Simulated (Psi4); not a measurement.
**CoF₂: property calculation (part 1 of 2)**

The run: property calculation of CoF₂, multiplicity 4. Method and program: CASSCF/6-31G, ROHF (Psi4 1.11).

The atoms were displaced at random from an optimised geometry.

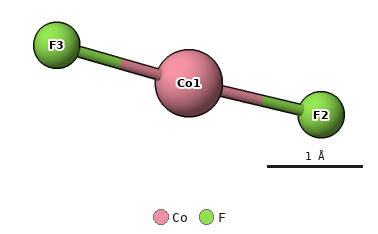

*The structure (ball-and-stick view, seen at an oblique angle; atoms are numbered from 1 in the order of the input). Sticks mark near contacts.*

Bond lengths as drawn: Co–F 1.60 Å.

### Input (job.inp)
```
memory 1.6 GB

molecule {
  0 4
  Co    -0.04038534     0.01622519    -0.01895584
  F      0.01005334    -0.04680285     3.01220832
  F      0.04292891     0.02019172    -3.04480043
  units au
  symmetry c1
}

set reference rohf
set restricted_docc [19]
set mcscf_type df
set mcscf_algorithm ah
set mcscf_maxiter 60
set active [8]
set nat_orbs true

e, wfn = energy('casscf/6-31G', return_wfn=True)
oeprop(wfn, 'MULTIPOLE(3)', 'MAYER_INDICES', 'NO_OCCUPATIONS', 'LOWDIN_CHARGES', title='CASSCF')
```

Run as:
```bash
psi4 -i job.inp -o job.out -n 1
```

### What the program printed
```
Psi4 1.11 release

   => Loading Basis Set <=

    Name: 6-31G
    Role: ORBITAL
    Keyword: BASIS

         ---------------------------------------------------------
                                   SCF
                             ROHF Reference
                        1 Threads,   1525 MiB Core
         ---------------------------------------------------------

  ==> Geometry <==

    Molecular point group: c1
    Full point group: Cs

    Geometry (in Bohr), charge = 0, multiplicity = 4:

       Center              X                  Y                   Z               Mass
    ------------   -----------------  -----------------  -----------------  -----------------
         CO           0.028657841501    -0.001042721473     0.000000000000    58.933194290000
         F           -0.042925687286     3.030351109348     0.000000000000    18.998403162730
         F           -0.045971159814    -3.027116579232    -0.000000000000    18.998403162730

  Running in c1 symmetry.

  Rotational constants: A =    487.55161  B =      0.17271  C =      0.17265 [cm^-1]
  Rotational constants: A = 14616429.57170  B =   5177.80046  C =   5175.96690 [MHz]
  Nuclear repulsion =  173.788389482169293

  Charge       = 0
  Multiplicity = 4
  Electrons    = 45
  Nalpha       = 24
  Nbeta        = 21

  ==> Algorithm <==

  SCF Algorithm Type is DF.
  DIIS enabled.
  MOM disabled.
  Fractional occupation disabled.
  Guess Type is SAD.
  Energy threshold   = 1.00e-08
  Density threshold  = 1.00e-08
  Integral threshold = 1.00e-12

  ==> Primary Basis <==

  Basis Set: 6-31G
    Blend: 6-31G
    Number of shells: 21
    Number of basis functions: 47
    Number of Cartesian functions: 47
    Spherical Harmonics?: false
    Max angular momentum: 2

   => Loading Basis Set <=

    Name: (6-31G AUX)
    Role: JKFIT
    Keyword: DF_BASIS_SCF

  ==> Integral Setup <==

  DFHelper Memory: AOs need 0.012 GiB; user supplied 1.118 GiB.
  SCF_SUBTYPE=INCORE selected. In-core MEM_DF algorithm will be used.
  Using in-core AOs.

  ==> MemDFJK: Density-Fitted J/K Matrices <==

    J tasked:                   Yes
    K tasked:                   Yes
    wK tasked:                   No
    Memory [MiB]:              1144
    Algorithm:                 Core
    Schwarz Cutoff:           1E-12
    Mask sparsity (%):       1.7202
    Fitting Condition:        1E-10

   => Auxiliary Basis Set <=

  Basis Set: (6-31G AUX)
    Blend: CC-PVDZ-JKFIT + DEF2-UNIVERSAL-JKFIT
    Number of shells: 106
    Number of basis functions: 539
    Number of Cartesian functions: 539
    Spherical Harmonics?: false
    Max angular momentum: 6

  Minimum eigenvalue in the overlap matrix is 1.5154009033E-03.
  Reciprocal condition number of the overlap matrix is 3.5144955057E-04.
    Using symmetric orthogonalization.

  ==> Pre-Iterations <==

  SCF Guess: Superposition of Atomic Densities via on-the-fly atomic UHF (no occupation information).

   -------------------------
    Irrep   Nso     Nmo
   -------------------------
     A         47      47
   -------------------------
    Total      47      47
   -------------------------

  ==> Iterations <==

                           Total Energy        Delta E     RMS |[F,P]|

   @DF-ROHF iter SAD: -1577.42583745440288   -1.57743e+03   0.00000e+00
   @DF-ROHF iter   1: -1576.06551861919843    1.36032e+00   5.83726e-02 DIIS
   @DF-ROHF iter   2: -1559.55353350921609    1.65120e+01   8.31607e-02 DIIS
   @DF-ROHF iter   3: -1577.75780402226314   -1.82043e+01   4.39447e-02 DIIS
   @DF-ROHF iter   4: -1579.43635363518297   -1.67855e+00   2.07546e-02 DIIS
   @DF-ROHF iter   5: -1579.97049188058850   -5.34138e-01   6.94541e-03 DIIS
   @DF-ROHF iter   6: -1580.05586733546056   -8.53755e-02   2.67177e-03 DIIS
   @DF-ROHF iter   7: -1580.06640854851889   -1.05412e-02   7.85151e-04 DIIS
   @DF-ROHF iter   8: -1580.06749984714315   -1.09130e-03   3.31458e-04 DIIS
   @DF-ROHF iter   9: -1580.06778754570382   -2.87699e-04   1.45475e-04 DIIS
   @DF-ROHF iter  10: -1580.06785641974511   -6.88740e-05   4.11921e-05 DIIS
   @DF-ROHF iter  11: -1580.06785956549720   -3.14575e-06   1.57522e-05 DIIS
   @DF-ROHF iter  12: -1580.06785997292218   -4.07425e-07   4.59294e-06 DIIS
   @DF-ROHF iter  13: -1580.06786003968455   -6.67624e-08   2.29813e-06 DIIS
   @DF-ROHF iter  14: -1580.06786007294704   -3.32625e-08   1.79807e-06 DIIS
   @DF-ROHF iter  15: -1580.06786009897291   -2.60259e-08   1.78849e-06 DIIS
   @DF-ROHF iter  16: -1580.06786008458994    1.43830e-08   1.77135e-06 DIIS
   @DF-ROHF iter  17: -1580.06785983431382    2.50276e-07   1.24877e-06 DIIS
   @DF-ROHF iter  18: -1580.06785966592679    1.68387e-07   6.39272e-07 DIIS
   @DF-ROHF iter  19: -1580.06785965375366    1.21731e-08   5.04301e-07 DIIS
   @DF-ROHF iter  20: -1580.06785965467088   -9.17225e-10   5.14537e-07 DIIS
   @DF-ROHF iter  21: -1580.06785965229346    2.37742e-09   4.74203e-07 DIIS
   @DF-ROHF iter  22: -1580.06785964291589    9.37757e-09   2.35969e-07 DIIS
   @DF-ROHF iter  23: -1580.06785964224309    6.72799e-10   1.85006e-07 DIIS
   @DF-ROHF iter  24: -1580.06785964247547   -2.32376e-10   1.56155e-07 DIIS
   @DF-ROHF iter  25: -1580.06785964307028   -5.94810e-10   1.15604e-07 DIIS
   @DF-ROHF iter  26: -1580.06785964359824   -5.27962e-10   6.80304e-08 DIIS
   @DF-ROHF iter  27: -1580.06785964372148   -1.23237e-10   3.03134e-08 DIIS
   @DF-ROHF iter  28: -1580.06785964373807   -1.65983e-11   1.12131e-08 DIIS
   @DF-ROHF iter  29: -1580.06785964373989   -1.81899e-12   6.46762e-09 DIIS
  Energy and wave function converged.

  ==> Post-Iterations <==

    Orbital Energies [Eh]
    ---------------------

    Doubly Occupied:

       1A   -283.032269     2A    -34.860843     3A    -30.139568
       4A    -30.103588     5A    -30.103561     6A    -26.219611
       7A    -26.218984     8A     -4.518825     9A     -3.035624
      10A     -2.997606    11A     -2.997590    12A     -1.533120
      13A     -1.506553    14A     -0.682987    15A     -0.617616
      16A     -0.617509    17A     -0.598766    18A     -0.598754
      19A     -0.597582    20A     -0.566225    21A     -0.566225

    Singly Occupied:

      22A     -0.182395    23A     -0.179136    24A     -0.178985

    Virtual:

      25A      0.077487    26A      0.081658    27A      0.083509
      28A      0.150097    29A      0.344762    30A      0.348713
      31A      0.357616    32A      0.624194    33A      1.205896
      34A      1.502592    35A      1.502837    36A      1.644564
      37A      1.648981    38A      1.649252    39A      1.712022
      40A      1.945313    41A      1.945313    42A      2.061287
      43A      2.137539    44A      2.137895    45A      2.490792
      46A      2.671271    47A     26.661112

    Final Occupation by Irrep:
              A
    DOCC [    21 ]
    SOCC [     3 ]
    NA   [    24 ]
    NB   [    21 ]

  @DF-ROHF Final Energy: -1580.06785964373989

   => Energetics <=

    Nuclear Repulsion Energy =            173.7883894821692934
    One-Electron Energy =               -2541.4589663257756911
    Two-Electron Energy =                 787.6027171998664471
    Total Energy =                      -1580.0678596437398937

Computation Completed

Properties will be evaluated at   0.000000,   0.000000,   0.000000 [a0]

Properties computed using the SCF density matrix

 Multipole Moments:

 ------------------------------------------------------------------------------------
     Multipole            Electronic (a.u.)      Nuclear  (a.u.)        Total (a.u.)
 ------------------------------------------------------------------------------------

 L = 1.  Multiply by 2.5417464519 to convert [e a0] to [Debye]
 Dipole X            :          0.1260760           -0.0263099            0.0997661
 Dipole Y            :         -0.0064981            0.0009573           -0.0055408
 Dipole Z            :          0.0000000           -0.0000000            0.0000000
 Magnitude           :                                                    0.0999198

 ------------------------------------------------------------------------------------

	total time  =          1 seconds =       0.02 minutes
  Constructing Basis Sets for MCSCF...

   => Loading Basis Set <=

    Name: (6-31G AUX)
    Role: JKFIT
    Keyword: DF_BASIS_SCF

         ---------------------------------------------------------
                Multi-Configurational Self-Consistent Field
                            (a 'D E T C I' module)

         ---------------------------------------------------------

Warning: iopen=0,opentype!=closed. Making iopen=1

   ==> Parameters <==

    EX LEVEL       =        7      H0 BLOCKSIZE  =     1000
    VAL EX LEVEL   =        0      H0 GUESS SIZE =     1000
    H0COUPLINGSIZE =        0      H0 COUPLING   =       NO
    MAXITER        =       12      NUM PRINT     =       20
    NUM ROOTS      =        1      ICORE         =        1
    PRINT LVL      =        1      FCI           =      YES
    R CONV         = 1.00e-07      MIXED         =      YES
    E CONV         = 1.00e-06      MIXED4        =      YES
    R4S            =       NO      REPL OTF      =       NO
    DIAG METHOD    =      SEM      FOLLOW ROOT   =        0
    PRECONDITIONER = DAVIDSON      UPDATE        = DAVIDSON
    S              =   1.5000      Ms0           =       NO
    GUESS VECTOR   =  H0BLOCK      OPENTYPE      = HIGHSPIN
    COLLAPSE SIZE  =        1      HD AVG        = EVANGELISTI
    MAX NUM VECS   =       13      REF SYM       =     AUTO
    IOPEN        =      YES

    EX ALLOW       =  1  1  1  1  1  1  1
    STATE AVERAGE  =  0(1.00)

   ==> CI Orbital and Space information <==

   ------------------------------------
               Space    Total     A
   ------------------------------------
                 Nso       47    47
                 Nmo       47    47
               Ndocc       21    21
               Nsocc        3     3
   ------------------------------------
               MCSCF Spaces
   ------------------------------------
         Frozen DOCC        0     0
     Restricted DOCC       19    19
              Active        8     8
     Restricted UOCC       20    20
         Frozen UOCC        0     0
   ------------------------------------

   ==> Setting up CI strings <==

    There are 56 alpha and 28 beta strings
    The CI space requires 1568 (1.57E+03) determinants and 1 blocks

   ==> Setting up DF-MCSCF integrals <==

  DFHelper Memory: AOs need 0.012 GiB; user supplied 1.192 GiB.
  SCF_SUBTYPE=INCORE selected. In-core MEM_DF algorithm will be used.
  Using in-core AOs.

  ==> MemDFJK: Density-Fitted J/K Matrices <==

    J tasked:                   Yes
    K tasked:                   Yes
    wK tasked:                   No
    Memory [MiB]:              1220
    Algorithm:                 Core
    Schwarz Cutoff:           1E-12
    Mask sparsity (%):       1.7202
    Fitting Condition:        1E-10

   => Auxiliary Basis Set <=

  Basis Set: (6-31G AUX)
    Blend: CC-PVDZ-JKFIT + DEF2-UNIVERSAL-JKFIT
    Number of shells: 106
    Number of basis functions: 539
    Number of Cartesian functions: 539
    Spherical Harmonics?: false
    Max angular momentum: 6
```

Timing: the Psi4 run behind this (3 atoms in its input) took 14 s (wall time) on one thread of Intel Xeon 6975P-C (Granite Rapids). The host was shared with other jobs.
